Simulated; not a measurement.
## Charge state +3 of Si_i (6-fold void) in SiC (F-43m)

One charge state (+3) of a self-interstitial in SiC (F-43m), run in a cell of 54 host atoms with 1 Si put in.

Program: an electronic-structure code. Level of theory: plane-wave PAW DFT, r2SCAN; relaxation and single points of a defect supercell at fixed charge in a uniform background. Results are calculated unless marked as measured.

### Step 1. Starting point

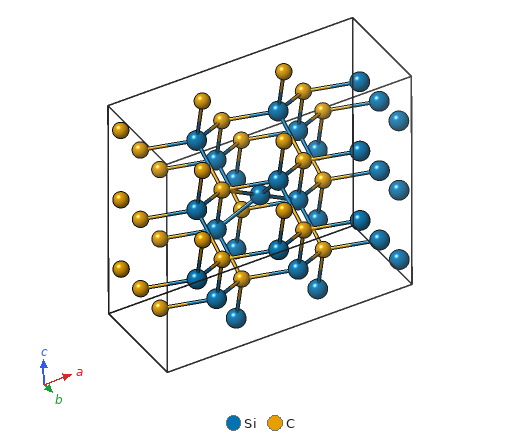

The cell as given, from a free direction (silicon blue, carbon orange). Bonds to atoms that aren't drawn are left out.

The cell holds 55 atoms: 28 Si and 27 C. Its edges and angles: a = 9.242 Å, b = 9.242 Å, c = 9.242 Å, α = 60.0°, β = 60.0°, γ = 60.0°. It derives from SiC (space group F-43m). Nearest the centre at fractional (0.208, 0.208, 0.708): Si55 at 0.00 Å, C6 at 1.81 Å, Si23 at 1.81 Å, Si11 at 1.81 Å, C24 at 1.81 Å, C12 at 1.81 Å, Si29 at 1.81 Å, C22 at 2.83 Å. The cell carries charge +3.

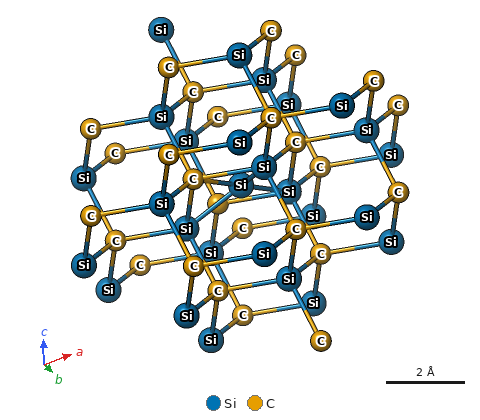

The atoms within 5 Å of the centre.

Structure file:

```xyz
55
Lattice="0.0000 6.5349 6.5349 6.5349 0.0000 6.5349 6.5349 6.5349 0.0000" Properties=species:S:1:pos:R:3 pbc="T T T"
Si    0.0000    0.0000    0.0000
C     1.0891    1.0891    1.0891
Si    2.1783    2.1783    0.0000
C     3.2674    3.2674    1.0891
Si    4.3566    4.3566    0.0000
C     5.4457    5.4457    1.0891
Si    2.1783    0.0000    2.1783
C     3.2674    1.0891    3.2674
Si    4.3566    2.1783    2.1783
C     5.4457    3.2674    3.2674
Si    6.5349    4.3566    2.1783
C     7.6240    5.4457    3.2674
Si    4.3566    0.0000    4.3566
C     5.4457    1.0891    5.4457
Si    6.5349    2.1783    4.3566
C     7.6240    3.2674    5.4457
Si    8.7132    4.3566    4.3566
C     9.8023    5.4457    5.4457
Si    0.0000    2.1783    2.1783
C     1.0891    3.2674    3.2674
Si    2.1783    4.3566    2.1783
C     3.2674    5.4457    3.2674
Si    4.3566    6.5349    2.1783
C     5.4457    7.6240    3.2674
Si    2.1783    2.1783    4.3566
C     3.2674    3.2674    5.4457
Si    4.3566    4.3566    4.3566
C     5.4457    5.4457    5.4457
Si    6.5349    6.5349    4.3566
C     7.6240    7.6240    5.4457
Si    4.3566    2.1783    6.5349
C     5.4457    3.2674    7.6240
Si    6.5349    4.3566    6.5349
C     7.6240    5.4457    7.6240
Si    8.7132    6.5349    6.5349
C     9.8023    7.6240    7.6240
Si    0.0000    4.3566    4.3566
C     1.0891    5.4457    5.4457
Si    2.1783    6.5349    4.3566
C     3.2674    7.6240    5.4457
Si    4.3566    8.7132    4.3566
C     5.4457    9.8023    5.4457
Si    2.1783    4.3566    6.5349
C     3.2674    5.4457    7.6240
Si    4.3566    6.5349    6.5349
C     5.4457    7.6240    7.6240
Si    6.5349    8.7132    6.5349
C     7.6240    9.8023    7.6240
Si    4.3566    4.3566    8.7132
C     5.4457    5.4457    9.8023
Si    6.5349    6.5349    8.7132
C     7.6240    7.6240    9.8023
Si    8.7132    8.7132    8.7132
C     9.8023    9.8023    9.8023
Si    5.9903    5.9903    2.7229
```

Screening for the image-charge correction: ε∞ = 7.06, ε0 = 10.43, computed on the host (DFPT, PBEsol, on the r2SCAN cell), and a cell off the functional's own equilibrium shifts the ionic part.

The cell's shortest repeat is 9.2 Å.

The total moment is held at 1 μB.

### Step 2. Relaxation, r2SCAN

Each atom starts 0.05 Å or so off its site in a random direction: a symmetric start keeps its symmetry, and would miss off-centre moves and Jahn–Teller distortions. Forces are taken on a 2×2×2 shifted mesh. The cell holds 3 electrons fewer than the neutral one, with a uniform background that keeps it neutral on the whole. The electron count is odd, so at least one spin is unpaired; this run locks the moment at 1 μB.

Input file qp3_M1.relax/input.yaml:

```yaml
crystal:
  lattice:
    - [0.0, 2.17829624, 2.17829624]
    - [2.17829624, 0.0, 2.17829624]
    - [2.17829624, 2.17829624, 0.0]
  atoms:
    - { symbol: Si, position: [0.0, 0.0, 0.0] }
    - { symbol: C, position: [0.25, 0.25, 0.25] }
  supercell: [3, 3, 3]
  defects:
    - { interstitial: { symbol: Si, position: [0.208333, 0.208333, 0.708333] } }
total_charge: 3
basis:
  ecutwfc: 500
  xc_grid: 2
hamiltonian:
  xc: r2scan
  pseudopotentials: { kind: paw, paw: { folder: soft_1 } }
kpoints:
  mp_grid: { grid: [2, 2, 2], shift: [0.5, 0.5, 0.5] }
magnetization:
  spin_polarized: true
  initial_magnetization: 1
  spin_locking: { lock_magnetization: hard }
scf:
  occupations: { method: fixed }
  max_iter: 80
output:
  forces: true
  charged_corrections: { epsilon: 7.06, static_epsilon: 10.43 }
relax:
  f_tol: 0.02
  max_steps: 80
  random_displacement: { amplitude: 0.05, seed: 3416 }
checkpoint:
  write: "../qp3_M1.relax.run"
  compress: false
  write_wavefunctions: true
  write_every: 100000
```

Command:

```sh
dft run input.yaml --threads 4 --pin off --max-ram 7536MiB --backend cpu --events-out ev --progress --plain --runs-dir out
```

Numbers of over 12 decimals in the logs are rounded to 6 here.

Output:

```text
[... repeated set-up lines and file paths are left out, and long positions are rounded to six places ...]
Warning: This run holds its total moment fixed (magnetization.spin_locking.lock_magnetization: hard) and mixes its density by anderson or broyden (scf.mixing.algorithm, typed or taken by auto). [...]
Engine: dft, x86_64-unknown-linux-gnu
Pseudopotentials: kind: paw
Pseudopotential: Si, paw, valence charge 4, recommended cutoff 500 eV (meta_gga), soft_1/Si.paw
Pseudopotential: C, paw, valence charge 4, recommended cutoff 500 eV (meta_gga), soft_1/C.paw
Functional definition: r2SCAN
  parameter k0 = 0.174
  parameter k1 = 0.065
  parameter a1 = 4.9479
  exchange = r2scan_x(k0 = k0, k1 = k1, a1 = a1)
  correlation = r2scan_c
Crystal: 55 atoms, lattice volume = 558.142 Å³
Basis set: ecut = 500 eV, 14163 PW (Γ), exchange–correlation on 144×144×144 points (8 copies of the dense FFT grid, shifted against one another)
Bands: 164, of which v1, the nominal top of the filled ones, is band 109 counted from 1 (108 counted from 0)
Symmetry: 1 space group operations
k-points: 4 of 8 (time reversal used)
Non-local potential: Si, projectors of the file, l = 0: 2, l = 1: 2, l = 2: 1
Non-local potential: C, projectors of the file, l = 0: 2, l = 1: 2, l = 2: 1
PAW form: soft (Blöchl's): semilocal exchange-correlation on the pseudo side does not see the compensation charge
PAW frozen core: Si, regenerated for the run's functional (the file was generated under x = pbe(κ = 0.804, μ = 0.219515), c = pbe(β = 0.066725))
PAW frozen core: C, regenerated for the run's functional (the file was generated under x = pbe(κ = 0.804, μ = 0.219515), c = pbe(β = 0.066725))
PAW one-centre angular grid: Si, 302 points (default); XC on 160 Gauss nodes
PAW one-centre angular grid: C, 302 points (default); XC on 219 of its mesh's 2255 points in the sphere
Initial density: superposition of atomic densities (chi_scale 0.1, normalization cell)
Starting moments: Σ|m| = 1 μB on 55 of 55 sites
Initial wavefunctions: pseudopotential atomic-orbital guess
Functional: x = r2scan, c = r2scan; τ floored in thin density (d = 2e-4 eV/Å³)
SCF iter   1: F=—  HF=-24760.324943 eV  |F-HF|=—  |Δ(HF+E_count)|=         —  Δρ=7.51e-2 (↑7.49e-2 ↓7.51e-2)  dr2=1.59e2  dr2_τ=3.85e0  dr2_m=7.83e-2  M=1.000 μB ∫|m|=1.003 μB  β_m=1.20  ethr=3.10e-3  ⟨swp⟩=5.0  Hψ=4602  notcnv=0  defer=410
preconditioner: auto → Resta (q_TF=auto, 2.331 Å⁻¹)  ε∞=3.9  [insulator: Δε(μ)=1.227 eV  Ē_g=13.652 eV  n_scr=112 (ndim 8)  ℏωp=23.2 eV  f_vac=0.000  ε∞_Penn≈3.9]
spin=Collinear: Resta preconditioning applied to the charge; magnetization (m = ρ↑ − ρ↓) channel mixes plain (no charge-response kernel on spin).
SCF iter   2: F=—  HF=-24728.839509 eV  |F-HF|=—  |Δ(HF+E_count)|=    3.15e1  Δρ=4.35e-2 (↑4.35e-2 ↓4.35e-2)  dr2=5.20e1  dr2_τ=2.17e-1  dr2_m=9.18e-4  M=1.000 μB ∫|m|=1.093 μB  β_m=1.20  ethr=3.10e-3  ⟨swp⟩=3.0  Hψ=2306  notcnv=0  defer=422  κ⁻¹=1.0e0(r=1)
SCF iter   3: F=—  HF=-24718.519709 eV  |F-HF|=—  |Δ(HF+E_count)|=    1.03e1  Δρ=1.64e-2 (↑1.64e-2 ↓1.64e-2)  dr2=4.48e0  dr2_τ=1.91e-2  dr2_m=1.15e-3  M=1.000 μB ∫|m|=1.140 μB  β_m=1.20  ethr=3.10e-3  ⟨swp⟩=3.0  Hψ=2073  notcnv=0  defer=421  κ⁻¹=6.0e-2(r=2)
SCF iter   4: F=—  HF=-24718.831616 eV  |F-HF|=—  |Δ(HF+E_count)|=   3.12e-1  Δρ=1.07e-2 (↑1.07e-2 ↓1.07e-2)  dr2=1.56e0  dr2_τ=7.79e-3  dr2_m=1.86e-4  M=1.000 μB ∫|m|=1.122 μB  β_m=1.20  ethr=2.06e-3  ⟨swp⟩=3.1  Hψ=1919  notcnv=0  defer=428  κ⁻¹=4.6e-3(r=3)
SCF iter   5: F=—  HF=-24719.057347 eV  |F-HF|=—  |Δ(HF+E_count)|=   2.26e-1  Δρ=1.95e-3 (↑1.82e-3 ↓1.95e-3)  dr2=8.82e-2  dr2_τ=4.96e-4  dr2_m=4.12e-4  M=1.000 μB ∫|m|=1.103 μB  β_m=1.20  ethr=7.20e-4  ⟨swp⟩=4.0  Hψ=1808  notcnv=0  defer=428  κ⁻¹=1.3e-4(r=4)
SCF iter   6: F=—  HF=-24719.057270 eV  |F-HF|=—  |Δ(HF+E_count)|=   7.75e-5  Δρ=8.07e-4 (↑8.07e-4 ↓7.84e-4)  dr2=1.27e-2  dr2_τ=1.30e-4  dr2_m=2.40e-4  M=1.000 μB ∫|m|=1.108 μB  β_m=1.20  ethr=4.06e-5  ⟨swp⟩=3.2  Hψ=1929  notcnv=0  defer=428  κ⁻¹=8.5e-5(r=5)
SCF iter   7: F=—  HF=-24719.060467 eV  |F-HF|=—  |Δ(HF+E_count)|=   3.20e-3  Δρ=4.08e-4 (↑3.99e-4 ↓4.08e-4)  dr2=2.24e-3  dr2_τ=1.30e-5  dr2_m=1.10e-5  M=1.000 μB ∫|m|=1.107 μB  β_m=1.20  ethr=5.86e-6  ⟨swp⟩=3.1  Hψ=1646  notcnv=0  defer=428  κ⁻¹=1.1e-5(r=6)
SCF iter   8: F=—  HF=-24719.060694 eV  |F-HF|=—  |Δ(HF+E_count)|=   2.26e-4  Δρ=2.61e-4 (↑2.58e-4 ↓2.61e-4)  dr2=8.15e-4  dr2_τ=5.86e-6  dr2_m=5.53e-6  M=1.000 μB ∫|m|=1.105 μB  β_m=1.20  ethr=1.03e-6  ⟨swp⟩=2.0  Hψ=1678  notcnv=0  defer=428  κ⁻¹=4.4e-6(r=7)
SCF iter   9: F=—  HF=-24719.061100 eV  |F-HF|=—  |Δ(HF+E_count)|=   4.07e-4  Δρ=4.69e-5 (↑4.69e-5 ↓4.63e-5)  dr2=3.84e-5  dr2_τ=2.30e-7  dr2_m=9.50e-7  M=1.000 μB ∫|m|=1.105 μB  β_m=1.20  ethr=3.76e-7  ⟨swp⟩=2.4  Hψ=1784  notcnv=0  defer=428  κ⁻¹=2.7e-7(r=8)
SCF iter  10: F=—  HF=-24719.061115 eV  |F-HF|=—  |Δ(HF+E_count)|=   1.44e-5  Δρ=2.13e-5 (↑2.09e-5 ↓2.13e-5)  dr2=8.42e-6  dr2_τ=3.92e-8  dr2_m=7.23e-8  M=1.000 μB ∫|m|=1.105 μB  β_m=1.20  ethr=4.61e-9  ⟨swp⟩=4.0  Hψ=3812  notcnv=0  κ⁻¹=1.7e-7(r=8)
SCF iter  11: F=—  HF=-24719.061113 eV  |F-HF|=—  |Δ(HF+E_count)|=   1.46e-6  Δρ=9.88e-6 (↑9.48e-6 ↓9.88e-6)  dr2=1.41e-6  dr2_τ=9.67e-9  dr2_m=4.58e-8  M=1.000 μB ∫|m|=1.105 μB  β_m=1.20  ethr=3.88e-9  ⟨swp⟩=4.0  Hψ=3272  notcnv=0  κ⁻¹=3.8e-7(r=8)
SCF iter  12: F=-24719.061113 eV  HF=-24719.061113 eV  |F-HF|=1.03e-7  |Δ(HF+E_count)|=   1.78e-7  Δρ=4.98e-6 (↑4.98e-6 ↓4.88e-6)  dr2=3.89e-7  dr2_τ=2.51e-9  dr2_m=4.39e-9  M=1.000 μB ∫|m|=1.105 μB  ethr=6.52e-10  ⟨swp⟩=3.1  Hψ=3045  notcnv=0
SCF 1 converged in 12 iterations: F = -24719.061113 eV  dr2 = 3.89e-7
  greatest PAW one-centre occupation: 0.758 electrons in one spin orbital (limit 2), on the Si atom at site 54 (counted from 0), in its partial waves of l = 0
relax step   1: F+E_penalty+E_count = -24719.06111338 eV  Δ(F+E_penalty+E_count) = +0.000e0 eV  max|allowed force component| = 1.766e1 eV/Å  Δτ_max = 0.0000 Å  (12 SCF iters, dr2 threshold 1.00e-5 eV, accepted)
[... the SCF cycles and remarks between the steps are left out from here to the last step ...]
relax step   2: F+E_penalty+E_count = -24727.05701840 eV  Δ(F+E_penalty+E_count) = -7.996e0 eV  max|allowed force component| = 6.364e0 eV/Å  Δτ_max = 0.1954 Å  (8 SCF iters, dr2 threshold 1.00e-4 eV, accepted)
relax step   3: F+E_penalty+E_count = -24729.04603394 eV  Δ(F+E_penalty+E_count) = -1.989e0 eV  max|allowed force component| = 1.331e0 eV/Å  Δτ_max = 0.1388 Å  (8 SCF iters, dr2 threshold 1.00e-4 eV, accepted)
[...]
SCF iter   1: F=—  HF=-24731.131213 eV  |F-HF|=—  |Δ(HF+E_count)|=         —  Δρ=1.24e-4 (↑1.22e-4 ↓1.24e-4)  dr2=5.71e-4  dr2_τ=5.80e-5  dr2_m=5.17e-7  M=1.000 μB ∫|m|=1.050 μB  β_m=1.20  ethr=1.17e-6  ⟨swp⟩=5.0  Hψ=2617  notcnv=0  defer=428
SCF iter   2: F=—  HF=-24731.131178 eV  |F-HF|=—  |Δ(HF+E_count)|=   3.59e-5  Δρ=8.53e-5 (↑8.48e-5 ↓8.53e-5)  dr2=2.30e-4  dr2_τ=1.74e-7  dr2_m=2.27e-8  M=1.000 μB ∫|m|=1.050 μB  β_m=1.20  ethr=2.63e-7  ⟨swp⟩=1.1  Hψ=1377  notcnv=0  defer=427  κ⁻¹=1.0e0(r=1)
SCF iter   3: F=—  HF=-24731.131119 eV  |F-HF|=—  |Δ(HF+E_count)|=   5.86e-5  Δρ=3.48e-5 (↑3.48e-5 ↓3.48e-5)  dr2=2.98e-5  dr2_τ=6.29e-8  dr2_m=1.39e-8  M=1.000 μB ∫|m|=1.050 μB  β_m=1.20  ethr=1.06e-7  ⟨swp⟩=2.0  Hψ=1567  notcnv=0  defer=426  κ⁻¹=1.4e-1(r=2)
SCF iter   4: F=—  HF=-24731.130891 eV  |F-HF|=—  |Δ(HF+E_count)|=   2.28e-4  Δρ=1.50e-5 (↑1.50e-5 ↓1.49e-5)  dr2=6.26e-6  dr2_τ=1.42e-8  dr2_m=1.15e-9  M=1.000 μB ∫|m|=1.050 μB  β_m=1.20  ethr=1.37e-8  ⟨swp⟩=2.0  Hψ=1532  notcnv=0  defer=402  κ⁻¹=5.6e-3(r=3)
SCF iter   5: F=—  HF=-24731.130891 eV  |F-HF|=—  |Δ(HF+E_count)|=   1.93e-7  Δρ=4.95e-6 (↑4.64e-6 ↓4.95e-6)  dr2=5.21e-7  dr2_τ=3.11e-9  dr2_m=2.80e-9  M=1.000 μB ∫|m|=1.050 μB  β_m=1.20  ethr=2.88e-9  ⟨swp⟩=2.0  Hψ=1597  notcnv=0  defer=402  κ⁻¹=4.7e-4(r=4)
SCF iter   6: F=—  HF=-24731.130891 eV  |F-HF|=—  |Δ(HF+E_count)|=   7.27e-8  Δρ=2.76e-6 (↑2.64e-6 ↓2.76e-6)  dr2=1.37e-7  dr2_τ=4.83e-10  dr2_m=4.77e-10  M=1.000 μB ∫|m|=1.050 μB  β_m=1.20  ethr=4.61e-11  ⟨swp⟩=4.5  Hψ=3912  notcnv=0  κ⁻¹=2.3e-4(r=5)
SCF iter   7: F=—  HF=-24731.130891 eV  |F-HF|=—  |Δ(HF+E_count)|=   2.36e-8  Δρ=8.56e-7 (↑8.30e-7 ↓8.56e-7)  dr2=1.20e-8  dr2_τ=7.50e-11  dr2_m=4.15e-10  M=1.000 μB ∫|m|=1.050 μB  β_m=1.20  ethr=4.61e-11  ⟨swp⟩=3.8  Hψ=3423  notcnv=0  κ⁻¹=2.2e-5(r=6)
SCF iter   8: F=-24731.130891 eV  HF=-24731.130891 eV  |F-HF|=8.26e-10  |Δ(HF+E_count)|=   6.01e-9  Δρ=4.58e-7 (↑4.51e-7 ↓4.58e-7)  dr2=3.30e-9  dr2_τ=2.05e-11  dr2_m=2.46e-11  M=1.000 μB ∫|m|=1.050 μB  ethr=5.53e-12  ⟨swp⟩=3.1  Hψ=3081  notcnv=0
SCF 10 converged in 8 iterations: F = -24731.130891 eV  dr2 = 3.30e-9
relax step  10: F+E_penalty+E_count = -24731.13089102 eV  Δ(F+E_penalty+E_count) = -1.919e-4 eV  max|allowed force component| = 1.542e-2 eV/Å  Δτ_max = 0.0026 Å  (8 SCF iters, accepted)
NSCF: frozen V_eff on 4 k-points
the band table was solved once a step of the walk had ended and its energy, with any forces and stress, was formed, with the checks that follow a solve (7894 applications of the Hamiltonian). They found nothing against the state; [...]
iter 1 solved again at ethr=1.53e-12 eV; its pass at ethr=3.10e-3 eV (dr2=3.32e-9 eV) is discarded
SCF iter   1: F=—  HF=-24731.130891 eV  |F-HF|=—  |Δ(HF+E_count)|=         —  Δρ=4.58e-7 (↑4.50e-7 ↓4.58e-7)  dr2=3.30e-9  dr2_τ=2.05e-11  dr2_m=2.44e-11  M=1.000 μB ∫|m|=1.050 μB  β_m=1.20  ethr=1.53e-12  ⟨swp⟩=2.1  Hψ=4364  notcnv=0
SCF iter   2: F=-24731.130891 eV  HF=-24731.130891 eV  |F-HF|=6.62e-10  |Δ(HF+E_count)|=  4.84e-10  Δρ=3.34e-7 (↑3.29e-7 ↓3.34e-7)  dr2=1.78e-9  dr2_τ=8.53e-12  dr2_m=1.34e-12  M=1.000 μB ∫|m|=1.050 μB  ethr=1.52e-12  ⟨swp⟩=2.0  Hψ=2061  notcnv=0
SCF 11 converged in 2 iterations: F = -24731.130891 eV  dr2 = 1.78e-9
NSCF: frozen V_eff on 4 k-points
the band table was solved once a step of the walk had ended and its energy, with any forces and stress, was formed, with the checks that follow a solve (4920 applications of the Hamiltonian). They found nothing against the state; [...]
SCF converged after 2 iterations
Stability not checked: this state was not tested for a lower state beside it, because the mixer in use, unlike msr1, does not test its closes by its own steps (another_mixer; see scf.mixing.algorithm and scf.lower_state_search)
Magnetization: 1.0000 μB (109.0000 up, 108.0000 down)
Absolute magnetization: 1.0545 μB (∫|ρ↑−ρ↓|, with the PAW one-centre terms)
Spin contamination: 0.0013 ħ² per cell (⟨S²⟩ above its minimum at these occupations)
Per-site moments (μB) at R_I (Å): [(0.00670349, 0.747180), (0.0040703, 0.757433), (0.00926871, 0.773217), [... 52 left out ...]
Free energy (F): -24731.130891 eV
Harris-Foulkes:  -24731.130891 eV  (|F-HF|=6.62e-10)
Internal energy: -24731.130891 eV  (E = F + TS)
E sigma→0 (E₀):  -24731.130891 eV
Fermi energy:    11.797183 (↑ 11.949268, ↓ 9.518628) eV
--- Per-component energies (eV) ---
  E_band       = 728.522339
  E_kinetic    = 3628.644635
  E_local      = -2553.020133  (includes V_loc(G=0)·N_el)
  E_nonlocal   = 1199.871126
  E_hartree    = 878.558863
  E_xc         = -2768.092030
  E_vxc        = -3199.527548  (∫ρ·V_xc dr)
  E_paw        = -17254.377086  (= ΣΔE_a)
  E_vpaw       = -253.171371  (= ΣTr[D̂ρ^β])
  E_aug_tail   = 0.000408  (compensation charges beyond the density's cutoff)
  E_vtau       = 148.607582  (kinetic-family band-sum trace: ∫τ·v_τ [+ j·A + Jᵃ·Aᵃ] dr)
  E_ewald      = -7859.907653
  E_core_change = -2.809022  (= ΣΔE_core)
  E_smearing   = -0.000000  (= −TS)
  E_closure    = 0.000000  (closes the sum)
  E_deformation_potential = 55.585864  (in the stress; not in F)
  Σ components = -24731.130891   (vs F -24731.130891, Δ=0.00e0)
--- Forces (eV/Å), atoms counted from 1 ---
  atom   1  Si    -0.00115068     0.00506420     0.00057955
  atom   2  C      0.00489107     0.00456508    -0.00287406
  [... 3 atoms left out ...]
  atom   6  C     -0.00803988    -0.00868382    -0.00330193
  [... 3 atoms left out ...]
  atom  10  C     -0.00097728     0.00257835    -0.00433562
  atom  11  Si    -0.00178225    -0.01410839     0.00339856
  atom  12  C      0.00327221    -0.00709741     0.00885298
  [... 9 atoms left out ...]
  atom  22  C      0.00201547     0.00011980    -0.00600322
  atom  23  Si    -0.01528970    -0.00247919     0.00342782
  atom  24  C     -0.00820385     0.00299619     0.01016194
  [... 4 atoms left out ...]
  atom  29  Si     0.00512827     0.00393775     0.01359673
  [... 25 atoms left out ...]
  atom  55  Si     0.01460103     0.01367728    -0.01511386
  max |Σ_I F_I| component: 6.93e-3 eV/Å
--- Charged-cell corrections in eV (Makov–Payne, q = +3.000 e, ε = 10.430) ---
  F (periodic)     = -24731.130891  (uncorrected; the corrections below are reported, never added to it)
  E_corr1          = +2.179406  (monopole, q²α_M/2εL)
  F Makov-Payne    = -24728.951485  (F + E_corr1; no measured alignment; for a localised charge, not one spread in a band: unchecked)
  no potential alignment in this run, which stands beside a crystal: run the host's input off dft write-host-input, and read the two finished runs by dft place-levels (neither reads a slab, a wire or a sheet, whose cell leaves a vacuum)
--- Band table (eV; the first three rows and the last of 8) ---
  k-point 0 ↑: bands = ["-7.4956", "-5.9093", "-5.1559", "-4.9651", [... 156 left out ...] "18.4512", "18.4515", "18.5921", "18.6367"]
  k-point 1 ↑: bands = ["-7.4394", "-5.8968", "-5.5241", "-5.1822", [... 156 left out ...] "18.2332", "18.2691", "18.3079", "18.3941"]
  [... further k-points left out ...]
--- Relaxed structure (10 steps of the walk, 10 accepted, 0 SCFs on fresh bases) ---
  F+E_penalty+E_count = -24731.13089102 eV   max|allowed force component| = 1.542e-2 eV/Å
  atoms:
    - { symbol: Si, position: [-0.014840, -0.014203, 0.013831] }
    - { symbol: C, position: [0.085902, 0.086515, 0.074441] }
    [... 3 atoms left out ...]
    - { symbol: C, position: [0.086125, 0.086739, 0.750334] }
    [... 3 atoms left out ...]
    - { symbol: C, position: [0.084792, 0.419221, 0.410199] }
    - { symbol: Si, position: [-0.014848, 0.350278, 0.649358] }
    - { symbol: C, position: [0.085863, 0.410966, 0.750074] }
    [... 9 atoms left out ...]
    - { symbol: C, position: [0.418609, 0.085417, 0.410190] }
    - { symbol: Si, position: [0.349667, -0.014231, 0.649359] }
    - { symbol: C, position: [0.410342, 0.086477, 0.750085] }
    [... 4 atoms left out ...]
    - { symbol: Si, position: [0.348304, 0.348913, 0.649761] }
    [... 25 atoms left out ...]
    - { symbol: Si, position: [0.167114, 0.167730, 0.831102] }
```

The job ended after 4.4 min (4 threads of Intel Xeon Gold 6455B (Sapphire Rapids), shared host; peak memory 3.3 GiB).

[end of part 1 of 2]

[Logs are printed without paths, hosts, clocks, repeated set-up lines and the standing remarks that a program may print on its own settings, such as how far it seeks lower states.]

[Hosts, paths, dates, database ids (printed as entryN), source tags and the programs' standing remarks are cut or masked in the printed files.]

[A defect's name tells the site on which it was built; relaxed atoms can leave that site.]

[For some hosts the program warned that the k-mesh of the response run may be too coarse for force constants and the static dielectric constant; such warnings are not shown here.]
